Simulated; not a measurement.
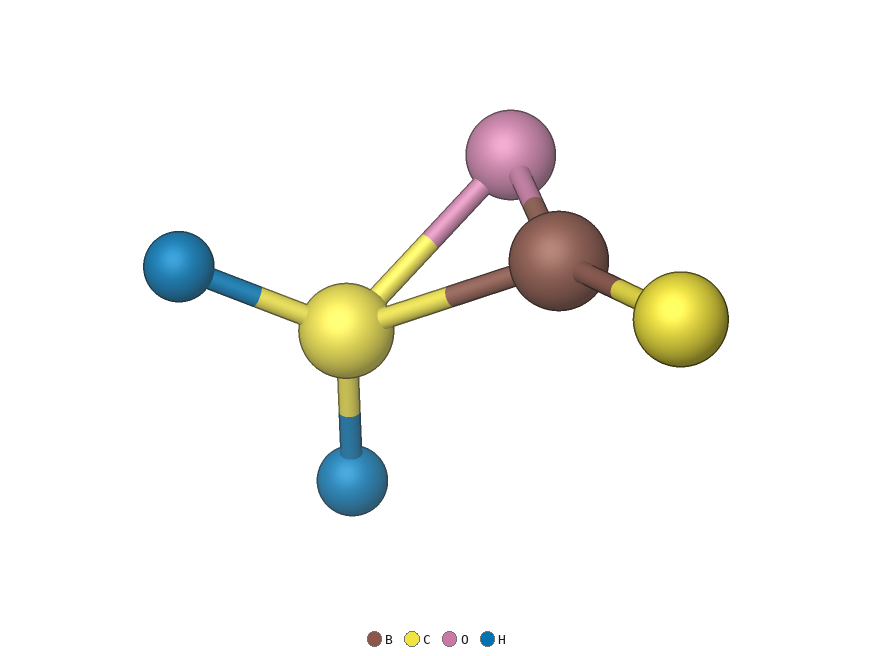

State: neutral, doublet. The computed structure is the end point of a PBE0-D4/def2-TZVP optimisation. No frequency run is at hand to confirm it as a minimum. Level of theory: UKS PBE0-D4/def2-TZVPP.

Give the HOMO energy (Kohn–Sham orbital) at this level.

Answer. −7.75 eV.

Estimate the ⟨S²⟩ of the determinant.

Answer. 0.909.

The determinant isn't a pure spin state (⟨S²⟩ up to 0.91).

The PBE0-D4/def2-TZVPP run behind this (6 atoms in its input) took 10 s on 2 threads of Arm Neoverse V1. The host was shared with other jobs. The program was a development build.
